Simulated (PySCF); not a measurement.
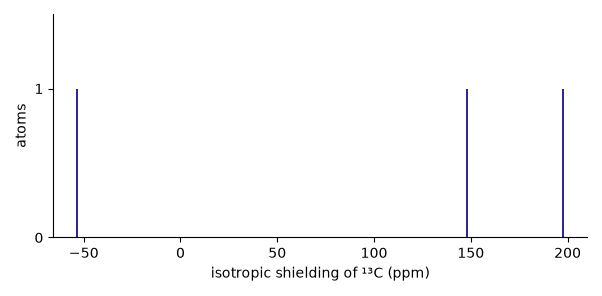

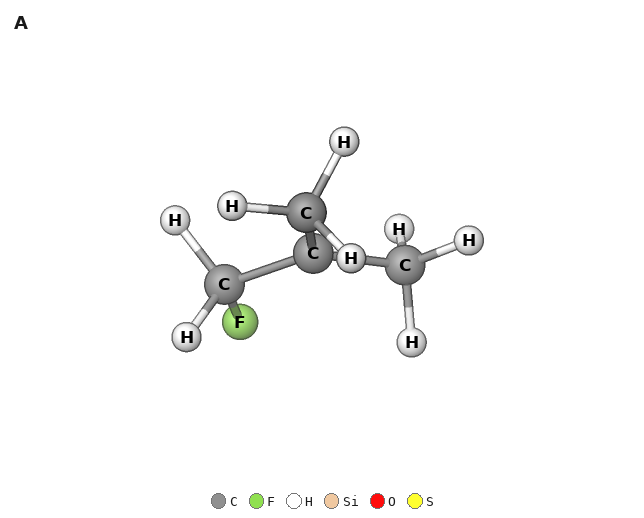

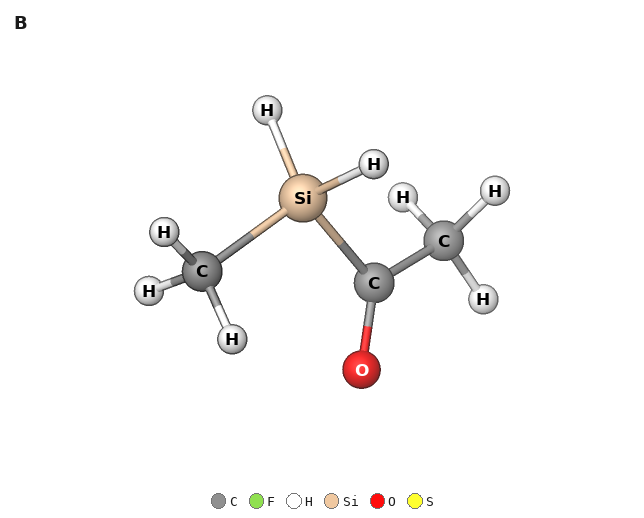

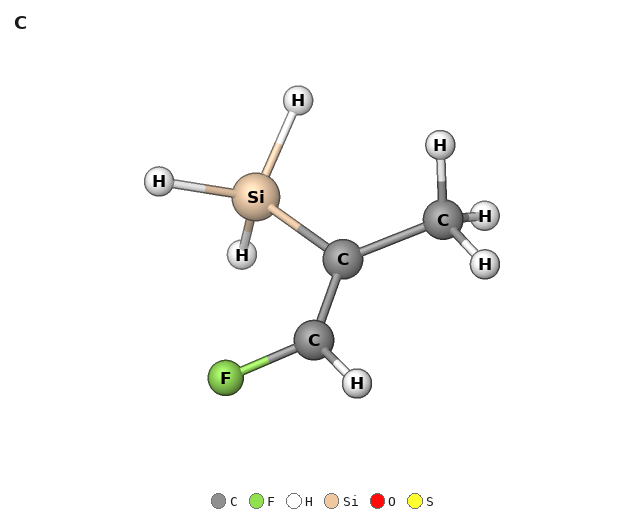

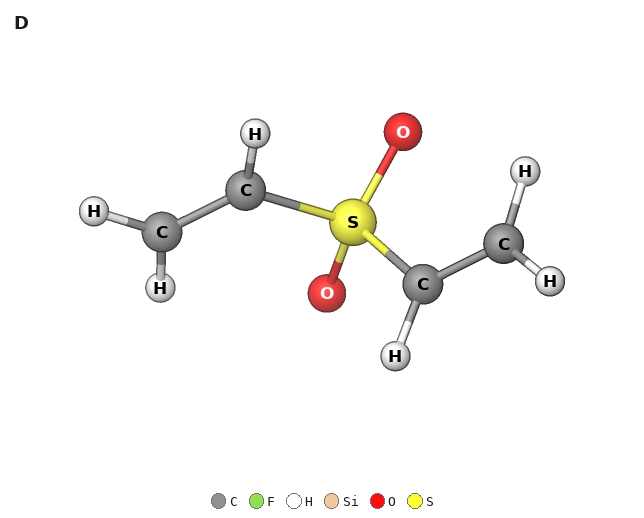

The sticks are computed shieldings of one of the molecules, for one fixed geometry (PBE0-D3(BJ)/def2-SVP) with near-equal lines merged to their mean. Low shielding means a high chemical shift. Method: GIAO PBE0/cc-pVTZ NMR shielding, non-relativistic, gas phase (PySCF 2.14.0).

Question: Match the spectrum to a structure.

Answer: B, `C[SiH2]C(C)=O`. Its 3 C atoms give lines at −53.2, 148.0, 197.6 ppm.

Time and hardware: 4 timed runs behind this (PBE0/cc-pVTZ NMR shielding; inputs of 12 to 13 atoms) took 22 to 34 s of wall time each, on one thread (processor not recorded).
